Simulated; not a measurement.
A series of calculations on BSiH$_{6}$OF

Part 1: Relaxation

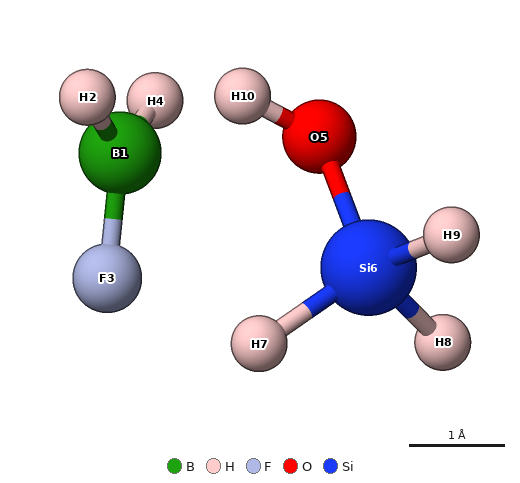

Starting structure of BSiH6OF. Style: ball-and-stick. Shown from a free direction.

The run was meant to prepare an end point of a later path (reaction) calculation, from a guessed geometry; whether the relaxed structure still is that end point isn't judged here.

These are results of RKS PBE0-D4/6-31G*, not measurements.

The input:
```yaml
crystal:
  periodic: [false, false, false]
  atoms:
    - { symbol: B, position_ang: [0.057649, -0.317149, -0.211648] }
    - { symbol: H, position_ang: [-0.6587, -0.676445, 0.681425] }
    - { symbol: F, position_ang: [1.364985, -0.401989, -0.01899] }
    - { symbol: H, position_ang: [-0.351554, 0.021931, -1.286053] }
    - { symbol: O, position_ang: [-0.419837, 1.783581, 1.249453] }
    - { symbol: Si, position_ang: [0.804031, 2.360054, 2.238475] }
    - { symbol: H, position_ang: [1.559533, 1.242019, 2.875655] }
    - { symbol: H, position_ang: [1.701244, 3.162102, 1.37057] }
    - { symbol: H, position_ang: [0.256806, 3.225909, 3.323333] }
    - { symbol: H, position_ang: [-0.867457, 0.962987, 1.55718] }
basis:
  gaussian: { orbitals: "6-31G*" }
hamiltonian:
  xc: pbe0
  dispersion: d4
relax:
  f_tol: 0.03
  max_steps: 50
```

Command:
```bash
dft run input.yaml --threads 1 --pin off --max-ram 2048MiB --backend cpu --events-out ev --progress --plain --runs-dir out
```

Predict the outcome.

The atom that moves furthest after the best rigid fit is F3 (0.73 Å). Largest moves by element: F 0.73 Å, B 0.54 Å, H 0.51 Å, O 0.43 Å, Si 0.39 Å. Among the contacts that change: F3–Si6 3.611 → 2.525 Å, B1–O5 2.603 → 1.681 Å, B1–Si6 3.705 → 2.834 Å, B1–F3 1.324 → 1.399 Å. New bonds form, among them: B1–O5 (2.60 → 1.68 Å). Among the angles between lasting bonds that change: O5–Si6–H9 111.2° → 101.0°, H7–Si6–H8 110.4° → 115.1°, H2–B1–H4 123.2° → 118.6°. Among other motions, groups turn about O5–Si6 by about 45°. After 10 geometry steps the energy has fallen by 37.4 kJ/mol. Largest force component: 0.9 eV/Å at the start, 0.018 eV/Å at the end.

Final geometry:

```xyz
10

B     0.0522    0.0975    0.1400
H    -0.4548   -0.8665    0.6687
F     1.4290    0.2279    0.3506
H    -0.3203    0.4136   -0.9616
O    -0.4340    1.3733    1.1213
Si    0.8923    2.0545    2.0094
H     1.5843    1.0628    2.8589
H     1.7607    2.7885    1.0730
H     0.1781    3.0161    2.8950
H    -1.2408    1.1953    1.6241
```

The end point in the same view:

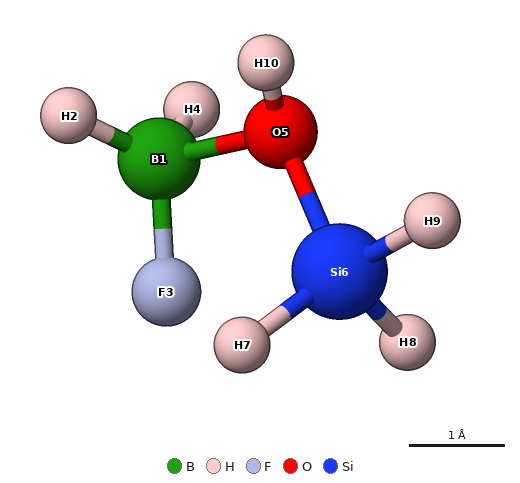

Part 2: Relaxation

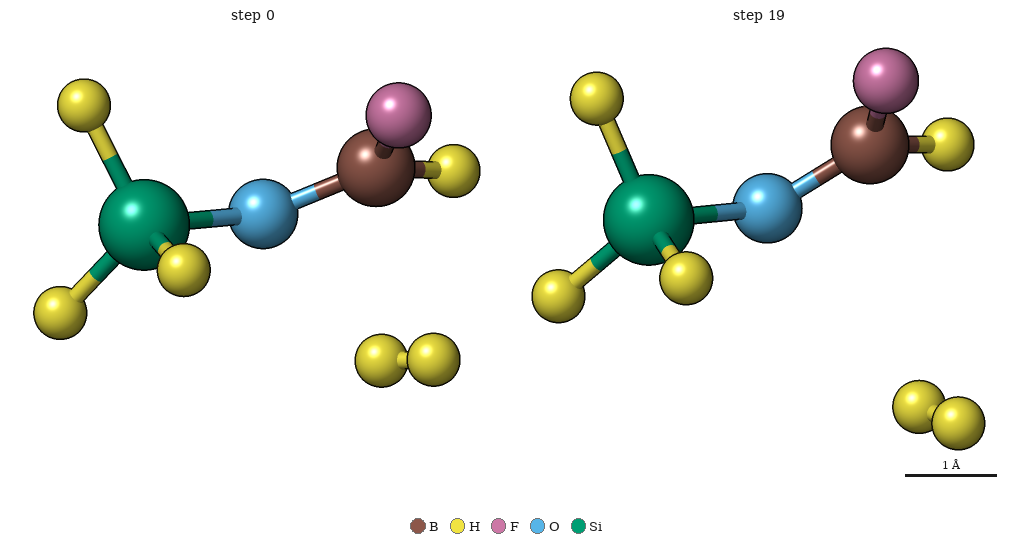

The structure of BSiH6OF before (left) and after (right) a relaxation, at one scale.

The picture is a ball-and-stick view, seen at a tilt.

The run was meant to prepare an end point of a later path (reaction) calculation, from a guessed geometry; whether the relaxed structure still is that end point isn't judged here.

These are results of an electronic-structure code, RKS PBE0-D4/6-31G*, not measurements. (no spin polarisation; force threshold 0.03 eV/Å; at most 50 steps)

Q: What changed between the two?

A: The atom that moves furthest after the best rigid fit is an H atom (0.80 Å). Largest moves by element: H 0.80 Å, F 0.47 Å, B 0.31 Å, O 0.07 Å, Si 0.06 Å. Among the contacts that change: H–H 0.709 → 0.744 Å, B–O 1.377 → 1.347 Å. The energy falls by 20.2 kJ/mol in 15 accepted moves (19 points after the start). Largest force component: 1.5 eV/Å at the start, 0.027 eV/Å at the end. The line search rejected the trial steps at points 11, 13, 15, 18 of the run, counted from 0. The forces were under the threshold at step 9 (counted from 0), but the run went on from there.

Part 3: Path

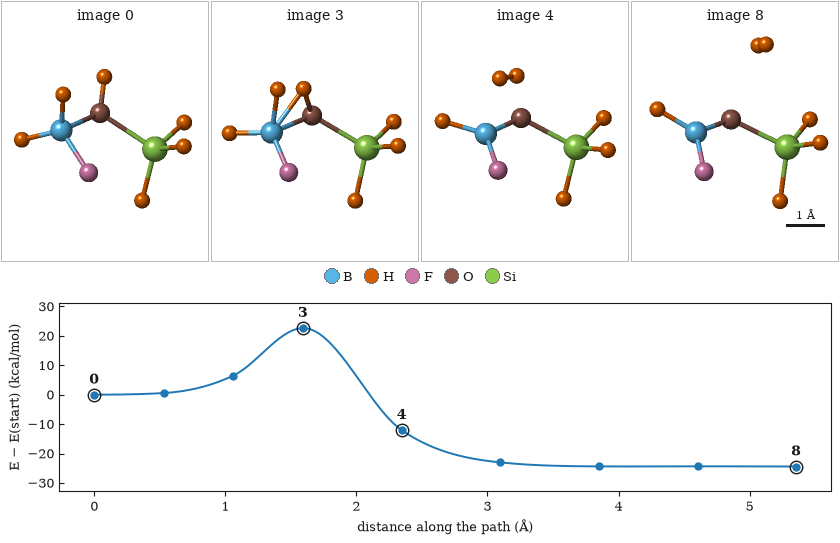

NEB run on BSiH6OF. Images are numbered from 0 (start) to 8 (end). The picture is a ball-and-stick view, seen at a tilt.

All numbers below come from RKS PBE0-D4/6-31G* in the program. Set-up: 7 movable images; climbing image; force threshold 0.05 eV/Å; iteration limit 56; starting path through a guess of the saddle point.

Q: Describe the mechanism and the energy profile.

A: Breaking: B–H (1.21 → 3.50 Å), H–O (0.97 → 2.92 Å). Forming: H–H (2.40 → 0.74 Å). The highest point, image 3, lies 22.7 kcal/mol above the start and 47.1 kcal/mol above the end; the end is at −24.4 kcal/mol relative to the start. The band converged in 25 iterations. The largest component of the band force went from 5.5 to 0.05 eV/Å. The climbing image converged on the top of the path. Its vibrational analysis gives one imaginary mode (1467i cm⁻¹), as a transition state must have.

Wall time of the runs: PBE0-D4/6-31G* relaxation (2 runs, 10 atoms), 65 s to 2 min each; PBE0-D4/6-31G* vibrational analysis, 3.6 min; PBE0-D4/6-31G* path search (10 atoms), 15 min. They ran on one thread of Arm Neoverse N1. The times give a sense of scale, and aren't a controlled comparison. The hosts were shared with other jobs. The program was a development build.
